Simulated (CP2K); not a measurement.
# CH5BOSi (SMILES B[SiH2]C=O): PM3

Aim: the vertical singlet–triplet gap of CH5BOSi at PM3, from 2 runs. 

Program for the calculation: CP2K 2026.2.

2 further runs of the same task are left out: 1 that didn't finish, 1 set aside as unsound or not needed.

## 1. Starting point

CH5BOSi: 9 atoms, total charge 0, spin state singlet. As SMILES, `B[SiH2]C=O`. The shape is that of a PBE0-D4/def2-TZVP optimisation. This is one conformer, not always the lowest.

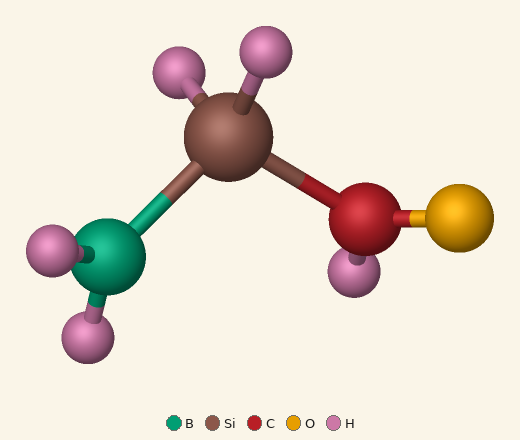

The structure, seen from a chosen angle (boron teal, silicon brown, carbon red, oxygen amber, hydrogen pink).

## 2. The energy at PM3

Input file molecule.pdb:

```
HETATM    1 B    MOL A   1      -0.950   0.850  -1.073  1.00  0.00           B
HETATM    2 Si   MOL A   1       0.611  -0.206  -0.386  1.00  0.00          SI
HETATM    3 C    MOL A   1       0.331  -0.554   1.494  1.00  0.00           C
HETATM    4 O    MOL A   1       1.023  -0.098   2.366  1.00  0.00           O
HETATM    5 H    MOL A   1      -2.058   0.518  -0.767  1.00  0.00           H
HETATM    6 H    MOL A   1      -0.829   1.799  -1.787  1.00  0.00           H
HETATM    7 H    MOL A   1       1.958   0.388  -0.571  1.00  0.00           H
HETATM    8 H    MOL A   1       0.542  -1.541  -1.056  1.00  0.00           H
HETATM    9 H    MOL A   1      -0.539  -1.202   1.763  1.00  0.00           H
END
```

Input file run.inp:

```
&GLOBAL
 PROJECT_NAME run
 RUN_TYPE ENERGY
 PRINT_LEVEL MEDIUM
&END

&FORCE_EVAL
 METHOD Quickstep
 &DFT
  CHARGE 0
  MULTIPLICITY 1
  &QS
   METHOD PM3
   EPS_DEFAULT 1.0E-10
   &SE
    &COULOMB
     CUTOFF [angstrom] 50
     RC_RANGE [angstrom] 0
    &END
    &EXCHANGE
     CUTOFF [angstrom] 50
     RC_RANGE [angstrom] 0
    &END
   &END
  &END
  &POISSON
   PERIODIC NONE
   POISSON_SOLVER ANALYTIC
  &END
  &SCF
   SCF_GUESS ATOMIC
   EPS_SCF 1.0E-06
   MAX_SCF 150
   ADDED_MOS 2
   &DIAGONALIZATION
    ALGORITHM STANDARD
   &END
   &MIXING
    METHOD DIRECT_P_MIXING
    ALPHA 0.4
   &END
  &END
  &PRINT
   &MOMENTS
    PERIODIC F
    REFERENCE COM
    MAX_MOMENT 1
   &END
   &MO ON
    ENERGIES T
    OCCUPATION_NUMBERS T
    NDIGITS 6
    &EACH
     QS_SCF 0
    &END
    ADD_LAST NUMERIC
   &END
   &HIRSHFELD OFF
   &END
  &END
 &END
 &SUBSYS
  ! box in angstrom
  &CELL
   ABC [angstrom] 16 15.3 16.2
   PERIODIC NONE
  &END
  &TOPOLOGY
   COORD_FILE_NAME molecule.pdb
   COORD_FILE_FORMAT PDB
   CONN_FILE_FORMAT OFF
   &CENTER_COORDINATES
   &END
  &END
 &END
&END
```

The run is started by

```
OMP_NUM_THREADS=1 cp2k.psmp -i run.inp > run.out 2>&1
```

The log of the run:

```text
CP2K| version string:                                       CP2K version 2026.2
[...]
 GLOBAL| Method name                                                        CP2K
[...]
 GLOBAL| Run type                                                         ENERGY
[...]
                             - Atoms:                                          9
[...]
                             - Spherical basis functions:                     21
[...]
 Number of electrons:                                                         22
[...]
     1 P_Mix/Diag. 0.40E+00    0.0     0.78859922       -17.7178498507 -1.77E+01
[...]
    19 DIIS/Diag.  0.36E-06    0.0     0.00000089       -22.7112059146 -1.29E-11
  *** SCF run converged in    19 steps ***
  Core-core repulsion energy [eV]:                           1050.09285416838611
  Core Hamiltonian energy [eV]:                              -942.28894239895203
  Two-electron integral energy [eV]:                        -1451.61450751169832
  Electronic energy [eV]:                                   -1668.09619615480119
  Total energy [eV]:                                         -618.00334198641519
  Atomic reference energy [eV]:                               617.71151443163239
  Heat of formation [kcal/mol]:                                -6.72970381892688
[...]
 SE_DIPOLE| Moment [Debye]          1.37267731       0.51758947       1.65624754
 SE_DIPOLE| Derivative [a.u.]       0.00000000       0.00000000       0.00000000
 ENERGY| Total FORCE_EVAL ( QS ) energy [hartree]            -22.711205914561152
[...]
```

It took 1.2 s on 1 thread of Intel Xeon at 2.70GHz, shared host; peak memory 0.19 GiB.

## 3. The triplet

molecule.pdb is that of step 2.

Input file gas.inp:

```
&GLOBAL
  PROJECT_NAME gas
  RUN_TYPE ENERGY
  PRINT_LEVEL MEDIUM
&END GLOBAL

&FORCE_EVAL
  METHOD QS
  &DFT
    CHARGE 0
    MULTIPLICITY 3
    UKS T
    &QS
      METHOD PM3
      EPS_DEFAULT 1.0E-10
      &SE
        &COULOMB
          CUTOFF [angstrom] 50
          RC_RANGE [angstrom] 0
        &END COULOMB
        &EXCHANGE
          CUTOFF [angstrom] 50
          RC_RANGE [angstrom] 0
        &END EXCHANGE
      &END SE
    &END QS
    &POISSON
      PERIODIC NONE
      POISSON_SOLVER ANALYTIC
    &END POISSON
    &SCF
      SCF_GUESS ATOMIC
      EPS_SCF 1.0E-06
      MAX_SCF 150
      ADDED_MOS 2
      &DIAGONALIZATION
        ALGORITHM STANDARD
      &END DIAGONALIZATION
      &MIXING
        METHOD DIRECT_P_MIXING
        ALPHA 0.4
      &END MIXING
    &END SCF
    &PRINT
      &MOMENTS
        PERIODIC F
        REFERENCE COM
        MAX_MOMENT 1
      &END MOMENTS
      &MO ON
        ENERGIES T
        OCCUPATION_NUMBERS T
        NDIGITS 6
        &EACH
          QS_SCF 0
        &END EACH
        ADD_LAST NUMERIC
      &END MO
      &HIRSHFELD OFF
      &END HIRSHFELD
    &END PRINT
  &END DFT
  &SUBSYS
    &CELL
      ABC [angstrom] 16 15.3 16.2
      PERIODIC NONE
    &END CELL
    &TOPOLOGY
      COORD_FILE_NAME molecule.pdb
      COORD_FILE_FORMAT PDB
      CONN_FILE_FORMAT OFF
      &CENTER_COORDINATES
      &END CENTER_COORDINATES
    &END TOPOLOGY
  &END SUBSYS
&END FORCE_EVAL
```

The run is started by

```
OMP_NUM_THREADS=1 cp2k.psmp -i gas.inp -o gas.out
```

The log of the run:

```text
CP2K| version string:                                       CP2K version 2026.2
[...]
 GLOBAL| Method name                                                        CP2K
[...]
 GLOBAL| Run type                                                         ENERGY
[...]
                             - Atoms:                                          9
[...]
                             - Spherical basis functions:                     21
[...]
 Number of electrons:                                                         12
[...]
     1 P_Mix/Diag. 0.40E+00    0.0     0.40538908       -17.7178498507 -1.77E+01
[...]
    37 DIIS/Diag.  0.20E-06    0.0     0.00000040       -22.6455359023 -3.56E-12
  *** SCF run converged in    37 steps ***
  Core-core repulsion energy [eV]:                           1050.09285416838611
  Core Hamiltonian energy [eV]:                              -939.71336691743852
  Two-electron integral energy [eV]:                        -1453.19171465175282
  Electronic energy [eV]:                                   -1666.30922424331493
  Total energy [eV]:                                         -616.21637007492893
  Atomic reference energy [eV]:                               617.71151443163239
  Heat of formation [kcal/mol]:                                34.47885068510932
[...]
 SE_DIPOLE| Moment [Debye]          1.20596720       0.32250493       1.79324217
 SE_DIPOLE| Derivative [a.u.]       0.00000000       0.00000000       0.00000000
 ENERGY| Total FORCE_EVAL ( QS ) energy [hartree]            -22.645535902300612
[...]
```

Wall time 1.3 s (1 thread of Intel Xeon at 2.70GHz, shared host); peak memory 0.18 GiB.

## 4. Summary of results

At PM3:

| quantity | value |
| --- | --- |
| singlet: total energy | -22.71121 Eh |
| singlet: dipole moment | 2.21 D |
| singlet: HOMO energy | -9.41 eV |
| singlet: LUMO energy | -0.24 eV |
| singlet: HOMO–LUMO gap | 9.16 eV |
| singlet: heat of formation | -6.7 kcal/mol |
| triplet: total energy | -22.64554 Eh |
| triplet: dipole moment | 2.18 D |
| triplet: HOMO energy (highest over α and β) | -7.60 eV |
| triplet: LUMO energy (lowest over α and β) | -1.27 eV |
| triplet: heat of formation | 34.5 kcal/mol |
| vertical energy of the triplet above the singlet | 1.787 eV |

At this shape the triplet lies 1.79 eV (172 kJ/mol) above the singlet.
